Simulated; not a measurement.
## Electronic structure of CH₆NS (charge +1) in real space

Input file:

```
crystal:
  periodic: [false, false, false]
  atoms:
    - {symbol: C, position_ang: [-0.188155, -0.239701, 1.412925]}
    - {symbol: "N", position_ang: [-0.060849, 1.725296, -0.490309]}
    - {symbol: S, position_ang: [0.406145, -0.009921, -0.259759]}
    - {symbol: H, position_ang: [0.068444, -1.292618, 1.619924]}
    - {symbol: H, position_ang: [0.346971, 0.386861, 2.141000]}
    - {symbol: H, position_ang: [-1.280183, -0.137526, 1.490806]}
    - {symbol: H, position_ang: [0.227198, 2.007294, -1.438922]}
    - {symbol: H, position_ang: [-1.078473, 1.873961, -0.420152]}
    - {symbol: H, position_ang: [0.412292, 2.354303, 0.175329]}
basis:
  gaussian: {orbitals: def2-TZVPD}
total_charge: 1
hamiltonian: {xc: {name: PBE0}}
output: {forces: true, orbitals: {seedname: orbitals}}
```

Command:

```sh
dft run input.yaml --threads 1 --pin off --max-ram 2610MiB --events-out events.jsonl --progress --plain --runs-dir runs
```

Geometry: PBE0-D3(BJ)/def2-SVP.

All numbers below come from isolated molecule in a Gaussian basis; Kohn-Sham density functional theory, functional PBE0.

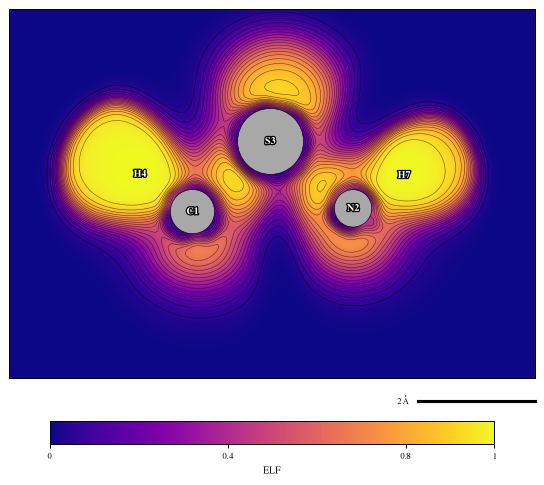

Figure 1. ELF on the plane of atoms S3, C1 and H4. Grey discs cover the atomic cores.

Q: Read the bonding off the picture.

A: The plane passes through C, N, S and H nuclei. C–S (1.79 Å): the ELF peaks at about 0.90 between the atoms: a shared electron pair. S–N (1.81 Å): the ELF peaks at about 0.90 between the atoms, as expected for localised, covalent bonding. N–H (1.03 Å): the ELF climbs to about 1 towards the hydrogen, as it does in any bond to H: a covalent bond by its length. C–H (1.10 Å): the ELF climbs to about 1 towards the hydrogen (a covalent bond by its length). The ELF also peaks beside S3, away from the bonds: lone-pair regions.

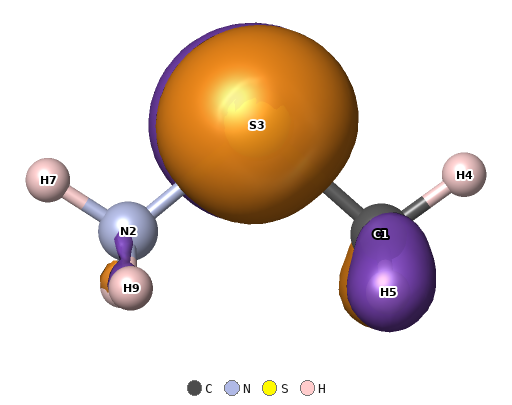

Figure 2. One frontier orbital at ±0.15 Å⁻³ᐟ² (orange and purple are the two phases), seen across its widest extent.

Q: Which orbital is it: HOMO or LUMO?

A: The HOMO, at −12.58 eV. Its weight (Hirshfeld) is mainly on S3 (about 80 %) and C1 (about 10 %); largely a lone pair of S3.

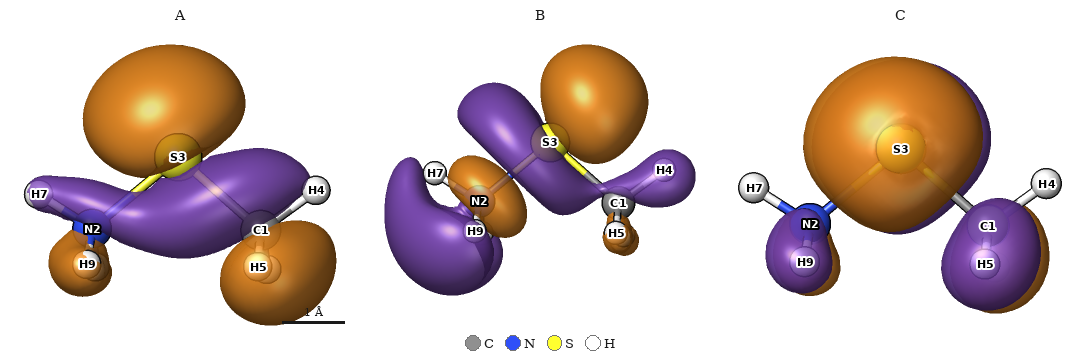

Figure 3. Three frontier orbitals at ±0.08 Å⁻³ᐟ² (orange and purple are the two phases), in no order.

Q: Which picture is the HOMO−1, the HOMO and the LUMO?

A: A is the HOMO−1 (−15.47 eV). It lies mainly on S3 (about 60 %) and C1 (about 25 %). C is the HOMO (−12.58 eV). By Hirshfeld shares it lies mainly on S3 (about 80 %) and C1 (about 10 %); largely a lone pair of S3. B is the LUMO (−6.55 eV). Its weight (Hirshfeld) is mainly on S3 (about 55 %) and N2 (about 20 %).

Q: What is the HOMO–LUMO gap?

A: 6.03 eV between the orbital energies.

Timing: the run behind this (9 atoms in its input) took 6.3 s (wall time) on one thread of AMD EPYC (Zen 3). The host was shared, so the time is rough. The program was a development build.
